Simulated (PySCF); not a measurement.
# H2P···C2H2···H3P+: magnetic exchange

What do calculations give for the magnetic exchange of H2P···C2H2···H3P+?

Computed with PySCF 2.14.0 and routines of our own; the level stands in each step. Atoms count from 0.

## 1. The system as given

11 atoms, charge 1, high-spin multiplicity 3; geometry from: GFN2-xTB fragments, placed rigidly.

The system (radical pair across a spacer): H2P···C2H2···H3P+. The radical centres are 9.70 Å apart, tilted by 45 degrees; the spin sites are atoms 0, 1, 2 (1 unpaired) and atoms 3, 4, 5, 6 (1 unpaired).

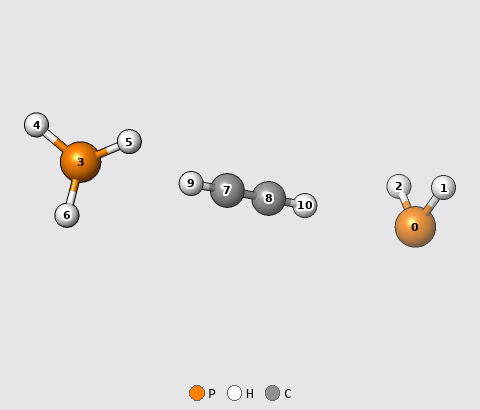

The starting geometry (phosphorus orange, hydrogen white, carbon grey).

## 2. Magnetic exchange: CASSCF and SC-NEVPT2/def2-SVP (2,2)

What the job is given:

```
{"job": {"kind": "cas", "basis": "def2-SVP", "active": "magnetic", "zfs": true}, "charge": 1, "high_spin_multiplicity": 3, "spin_sites": [[[0, 1, 2], 1], [[3, 4, 5, 6], 1]]}
P     -0.066500    -0.176700    -5.356500
H      0.929500     0.795600    -5.356500
H     -1.063000     0.795500    -5.356500
P     -0.066500    -0.176700     4.341700
H     -0.620300     0.552800     5.383600
H      1.023500     0.434900     3.739700
H      0.129300    -1.518600     4.633800
C     -0.066500    -0.176600     0.089500
C     -0.066500    -0.176600    -1.104300
H     -0.066500    -0.176800     1.139200
H     -0.066500    -0.176800    -2.154000
```

Method: CASSCF and SC-NEVPT2/def2-SVP spin states, gas phase.

The run is started by

```
$ OMP_NUM_THREADS=1 python exch_run.py task.json out
```

One launch serves the whole session: the jobs run in the order shown.

Log:

```text
start orbitals: natural orbitals of the high-spin HF determinant (converged)
active space: 2 electrons in 2 orbitals, 23 closed; orbitals optimised for multiplicities 3 1
macro   0  E = -760.5625082210  dE =  0.000e+00  |g| = 1.450e-02
macro   1  E = -760.5625799349  dE = -7.171e-05  |g| = 6.334e-03
macro   2  E = -760.5625964680  dE = -1.653e-05  |g| = 1.788e-03
macro   3  E = -760.5625973681  dE = -9.001e-07  |g| = 7.749e-04
macro   4  E = -760.5625975822  dE = -2.141e-07  |g| = 1.858e-04
macro   5  E = -760.5625975891  dE = -6.926e-09  |g| = 1.040e-04
CASSCF converged, mean energy = -760.5625975891
2S+1 = 3  root 0  E(CAS) = -760.56259743  E(NEVPT2) = -761.03770183  occupations 1.000 1.000
2S+1 = 1  root 0  E(CAS) = -760.56259775  E(NEVPT2) = -761.03770245  occupations 1.003 0.997
2S+1 = 1  root 1  E(CAS) = -760.42514305  E(NEVPT2) = -761.00057685  occupations 2.000 0.000
2S+1 = 1  root 2  E(CAS) = -759.92392649  E(NEVPT2) = -760.49599773  occupations 2.000 0.000
D(spin-spin) = -0.0033 cm-1, E/D = 0.001
D(spin-orbit) = 0.0000 cm-1, D(total) = -0.0033 cm-1, E/D = 0.001
```

Run time: 3.6 s. Hardware: 1 thread of Intel Xeon Platinum 8488C (Sapphire Rapids), shared host.

In short:

```
                   quantity         value
                 J (CASSCF)        0 cm⁻¹
                 J (NEVPT2)        0 cm⁻¹
low less high spin (NEVPT2)  0.0 kcal/mol
         diradical index y0          1.00
               zero-field D   -0.003 cm⁻¹
```

Mulliken spin populations of the high-spin state:

```
atom  value (e)
  P0       0.98
  H1       0.00
  H2       0.00
  P3       0.96
  H4       0.01
  H5       0.01
  H6       0.01
  C7       0.00
  C8       0.00
  H9       0.00
 H10       0.01
```

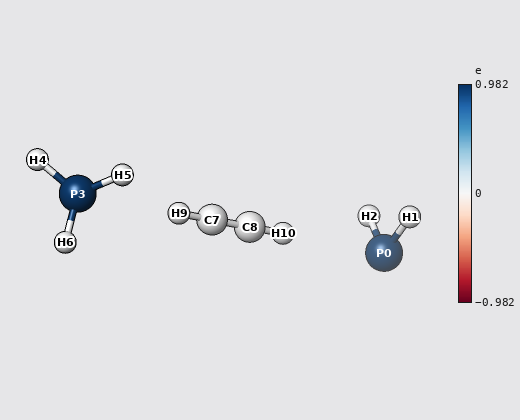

Mulliken spin populations of the high-spin state, as colours on the atoms.

## 3. Magnetic exchange: HF/def2-SVP

The job, as its differences from that of step 2:

```diff
@@ -1,2 +1,2 @@
-{"job": {"kind": "cas", "basis": "def2-SVP", "active": "magnetic", "zfs": true}, "charge": 1, "high_spin_multiplicity": 3, "spin_sites": [[[0, 1, 2], 1], [[3, 4, 5, 6], 1]]}
+{"job": {"kind": "bs", "xc": "HF", "basis": "def2-SVP", "rks": true}, "charge": 1, "high_spin_multiplicity": 3, "spin_sites": [[[0, 1, 2], 1], [[3, 4, 5, 6], 1]]}
 P     -0.066500    -0.176700    -5.356500
```

Method: HF/def2-SVP high-spin, broken-symmetry and restricted single points, gas phase.

Log:

```text
high-spin state, multiplicity 3
final grid: 83872 points
cycle   1  E = -760.4764346681  dE =  5.897e-02  |g| = 3.176e-01  |ddm| = 2.118e+00
cycle   2  E = -760.5628687602  dE = -8.643e-02  |g| = 8.047e-02  |ddm| = 5.823e-01
cycle   3  E = -760.5684731808  dE = -5.604e-03  |g| = 3.148e-02  |ddm| = 1.660e-01
cycle   4  E = -760.5693106950  dE = -8.375e-04  |g| = 1.628e-02  |ddm| = 5.639e-02
cycle   5  E = -760.5695192634  dE = -2.086e-04  |g| = 5.214e-03  |ddm| = 2.156e-02
cycle   6  E = -760.5695717567  dE = -5.249e-05  |g| = 1.928e-03  |ddm| = 1.450e-02
cycle   7  E = -760.5695815936  dE = -9.837e-06  |g| = 8.116e-04  |ddm| = 6.160e-03
cycle   8  E = -760.5695837005  dE = -2.107e-06  |g| = 4.401e-04  |ddm| = 2.409e-03
cycle   9  E = -760.5695846012  dE = -9.006e-07  |g| = 2.256e-04  |ddm| = 1.930e-03
cycle  10  E = -760.5695849052  dE = -3.040e-07  |g| = 1.033e-04  |ddm| = 1.325e-03
cycle  11  E = -760.5695849677  dE = -6.249e-08  |g| = 5.520e-05  |ddm| = 5.953e-04
cycle  12  E = -760.5695849842  dE = -1.654e-08  |g| = 3.618e-05  |ddm| = 2.854e-04
cycle  13  E = -760.5695849912  dE = -6.969e-09  |g| = 3.077e-05  |ddm| = 1.501e-04
converged SCF energy = -760.5695849912

broken-symmetry state, M_S = 0, start: spins of the second site flipped
final grid: 83872 points
cycle   1  E = -760.5683706700  dE = -5.863e-03  |g| = 2.858e-02  |ddm| = 1.154e-01
cycle   2  E = -760.5692893999  dE = -9.187e-04  |g| = 1.277e-02  |ddm| = 4.946e-02
cycle   3  E = -760.5695560192  dE = -2.666e-04  |g| = 3.449e-03  |ddm| = 3.973e-02
cycle   4  E = -760.5695823125  dE = -2.629e-05  |g| = 9.726e-04  |ddm| = 1.301e-02
cycle   5  E = -760.5695847531  dE = -2.441e-06  |g| = 4.191e-04  |ddm| = 2.980e-03
cycle   6  E = -760.5695852681  dE = -5.150e-07  |g| = 1.671e-04  |ddm| = 1.791e-03
cycle   7  E = -760.5695853461  dE = -7.794e-08  |g| = 1.184e-04  |ddm| = 6.180e-04
cycle   8  E = -760.5695853762  dE = -3.019e-08  |g| = 9.850e-05  |ddm| = 2.158e-04
cycle   9  E = -760.5695854227  dE = -4.648e-08  |g| = 8.988e-05  |ddm| = 3.106e-04
cycle  10  E = -760.5695855332  dE = -1.105e-07  |g| = 7.117e-05  |ddm| = 8.515e-04
cycle  11  E = -760.5695856821  dE = -1.488e-07  |g| = 3.284e-05  |ddm| = 1.967e-03
cycle  12  E = -760.5695857009  dE = -1.881e-08  |g| = 1.672e-05  |ddm| = 6.887e-04
cycle  13  E = -760.5695857037  dE = -2.859e-09  |g| = 7.495e-06  |ddm| = 2.511e-04
converged SCF energy = -760.5695857037

<S^2> high spin = 2.0207, broken symmetry = 1.0207
E(HS) - E(BS) = 0.16 cm-1
J_noodleman = -0.16 cm-1
J_unprojected = -0.08 cm-1
J_yamaguchi = -0.16 cm-1

restricted closed-shell singlet
final grid: 83872 points
cycle   1  E = -759.7226131729  dE =  7.027e-01  |g| = 8.192e-01  |ddm| = 2.275e+00
cycle   2  E = -752.2723240339  dE =  7.450e+00  |g| = 2.179e+00  |ddm| = 8.150e+00
cycle   3  E = -759.9435565973  dE = -7.671e+00  |g| = 4.338e-01  |ddm| = 8.058e+00
cycle   4  E = -760.3700697404  dE = -4.265e-01  |g| = 5.722e-01  |ddm| = 2.123e+00
cycle   5  E = -760.4464814903  dE = -7.641e-02  |g| = 3.825e-01  |ddm| = 4.974e-01
cycle   6  E = -760.4931228428  dE = -4.664e-02  |g| = 2.047e-01  |ddm| = 4.554e-01
cycle   7  E = -760.5097776835  dE = -1.665e-02  |g| = 7.245e-02  |ddm| = 3.563e-01
cycle   8  E = -760.5122973157  dE = -2.520e-03  |g| = 4.228e-03  |ddm| = 1.916e-01
cycle   9  E = -760.5123101548  dE = -1.284e-05  |g| = 9.165e-04  |ddm| = 1.529e-02
cycle  10  E = -760.5123114584  dE = -1.304e-06  |g| = 5.191e-04  |ddm| = 3.279e-03
cycle  11  E = -760.5123122021  dE = -7.438e-07  |g| = 2.584e-04  |ddm| = 2.854e-03
cycle  12  E = -760.5123124212  dE = -2.191e-07  |g| = 6.296e-05  |ddm| = 2.057e-03
cycle  13  E = -760.5123124357  dE = -1.455e-08  |g| = 1.350e-05  |ddm| = 6.548e-04
cycle  14  E = -760.5123124366  dE = -8.625e-10  |g| = 5.580e-06  |ddm| = 1.469e-04
converged SCF energy = -760.5123124366
```

Run time: 2.7 s. Hardware: 1 thread of Intel Xeon Platinum 8488C (Sapphire Rapids), shared host.

In short:

```
                                                                           quantity          value
                                                                      J (Yamaguchi)         0 cm⁻¹
                                                      low less high spin, projected   0.0 kcal/mol
closed shell less high spin (no spin gap: the broken-symmetry state lies far lower)  35.9 kcal/mol
```

(Continued in part 2 of 2.)
